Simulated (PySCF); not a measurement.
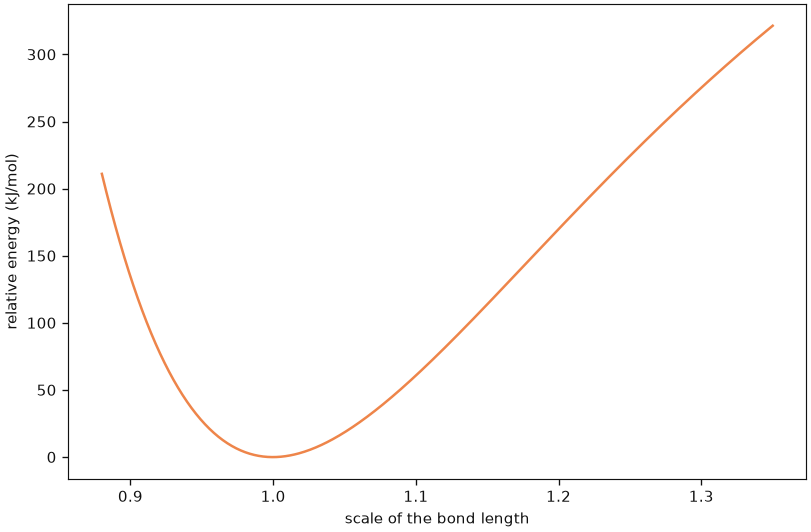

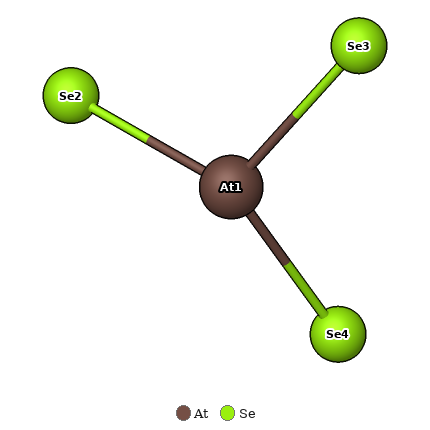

Rigid scan of AtSe₃⁻, singlet, from a minimum of the shape that electron-pair counting expects: all bonds to atom 1 scaled (atom 1 is the central atom). PBE/def2-SVPD (ECP) in PySCF, restricted determinant, no spin-orbit coupling; energies counted from the minimum. Splines pass through the computed points.

What does it cost to go to either end of the scan?

211.1 kJ/mol at 0.88 and 321.4 kJ/mol at 1.35.

Give the values at the computed points.

In kJ/mol:
| scale of the bond length | PBE |
| --- | --- |
| 0.88 | 211.1 |
| 0.92 | 79.0 |
| 0.96 | 16.6 |
| 1.00 | 0.0 |
| 1.04 | 12.3 |
| 1.08 | 42.0 |
| 1.14 | 102.8 |
| 1.22 | 192.1 |
| 1.35 | 321.4 |

Known limits of this run: spin-orbit coupling is left out, and with At it can shift these values; double-zeta basis on some or all atoms.

One of the runs behind this, made with PySCF (4 atoms in its input), took 2.4 min (wall time) on 4 threads (processor not recorded).
